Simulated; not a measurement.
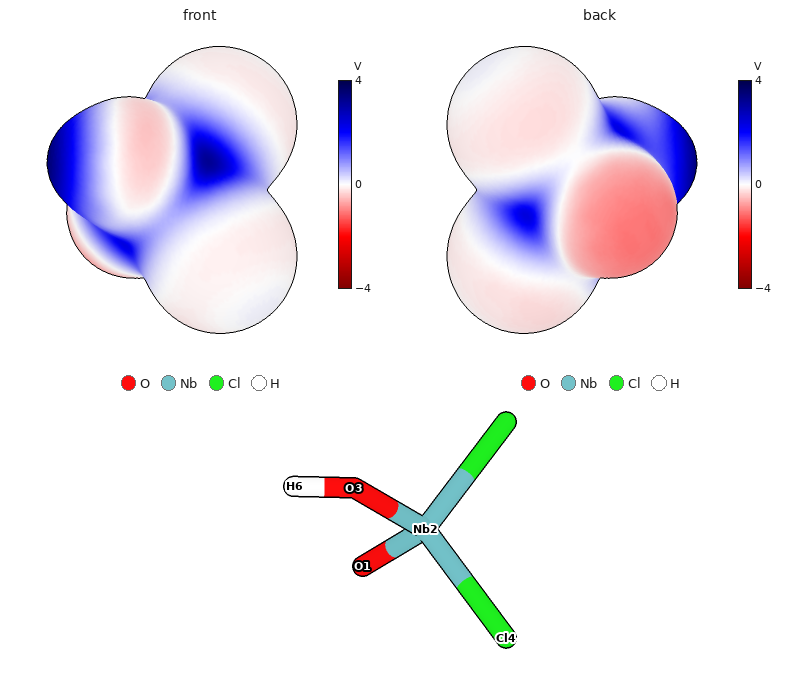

Figure 1: Cl₂HNbO₂. The electrostatic potential painted on the density surface at 0.002 e/bohr³, seen from the front and from behind; red is negative and blue positive. The bare structure is drawn below in the same view.

Geometry: PBE0-D4/def2-TZVP; core potentials replace the inner electrons of Nb.

The calculation used an electronic-structure code, RKS PBE0-D4/def2-TZVPP.

```xyz
6

O    -1.4137   -0.0645    1.0674
Nb   -0.3057    0.1132   -0.1853
O     1.3609   -0.4467    0.4556
Cl   -0.9744   -1.2099   -1.9315
Cl   -0.2319    2.3258   -0.7734
H     1.6068   -0.7818    1.3211
```

### Which sites attract a positive test charge, and which a negative one?

A positive charge is drawn to the negative regions and a negative charge to the positive ones. The most negative region (about −1.1 V) lies over O1, the most positive (about +3.4 V) over H6. O1 is a likely acceptor of a hydrogen bond.

Time and hardware: a run of the PBE0-D4/def2-TZVPP single point behind this (6 atoms in its input) took 1.4 s on 4 threads of Intel Xeon 6975P-C. The command was `dft run in.yaml --threads 4 --pin off --events-out ev --progress --plain --max-ram 10444MiB`. The host was shared, and the program was a development build.
